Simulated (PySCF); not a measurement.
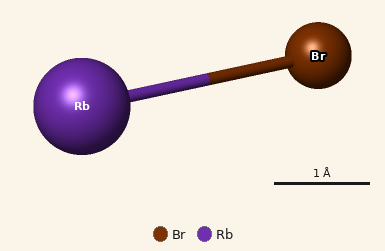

Figure 1. The structure as given in the input (ball-and-stick view, seen at a tilt). Sticks mark near contacts.

RbBr: single-point calculation

System: RbBr, multiplicity 3.
Method: BLYP/def2-TZVP, UKS, core potentials def2-svp (PySCF 2.14.0).

The geometry is that of the parent species in another charge or spin state.

The input (input.py)
```python
from pyscf import gto, dft

mol = gto.Mole()
mol.atom = [
    ('Br', (0.000000, 0.000000, 0.000000)),
    ('Rb', (0.000000, 0.000000, 2.944744)),
]
mol.max_memory = 1860
mol.charge = 0
mol.ecp = {'Rb': 'def2-svp'}
mol.basis = 'def2-tzvp'
mol.spin = 2
mol.verbose = 3
mol.build()

mf = dft.UKS(mol, xc='blyp')
mf.conv_tol = 1e-10
mf.grids.level = 5
mf.kernel()
if not mf.converged:
    mf = mf.newton().run(mf.mo_coeff, mf.mo_occ)

etot = mf.e_tot
print('Final energy', etot)
```

Hardware: 1 thread of Arm Neoverse V2, 24 GiB of memory available, shared host.

Command:
```bash
OMP_NUM_THREADS=1 python input.py
```

Log
```
WARN: HOMO -0.182709409161014 >= LUMO -0.379988719398144

WARN: HOMO -0.0528411278808793 >= LUMO -0.309556953625836

WARN: HOMO -0.0783849230283025 >= LUMO -0.283515222243484

WARN: HOMO -0.0777593259396951 >= LUMO -0.300603438648724

WARN: HOMO -0.0774440282033737 >= LUMO -0.300712127317869

WARN: HOMO -0.0777537174812295 >= LUMO -0.298064119645648

WARN: HOMO -0.0779450196584079 >= LUMO -0.299546586246409

WARN: HOMO -0.0777603244059293 >= LUMO -0.299569591954618

WARN: HOMO -0.0778238397877686 >= LUMO -0.299459720192542

WARN: HOMO -0.0778264458009303 >= LUMO -0.299360999184832

WARN: HOMO -0.0778310160216549 >= LUMO -0.299075459467037

WARN: HOMO -0.07782376475555 >= LUMO -0.299184389211977

WARN: HOMO -0.0778311280918729 >= LUMO -0.299173113474333

WARN: HOMO -0.0778302827724602 >= LUMO -0.29917159320921

WARN: HOMO -0.0778304858149994 >= LUMO -0.299171141239254

WARN: HOMO -0.0778304072205316 >= LUMO -0.299172002364529

converged SCF energy = -2598.17094808735  <S^2> = 2.0016808  2S+1 = 3.0011203
Final energy -2598.170948087351
```

Summary

- outcome: converged
- total energy: −2598.170948 hartree
- basis functions: 81
- ⟨S²⟩: 2.002
- dipole moment: 1.45 D
- wall time: 13 s
- peak memory: 0.39 GiB
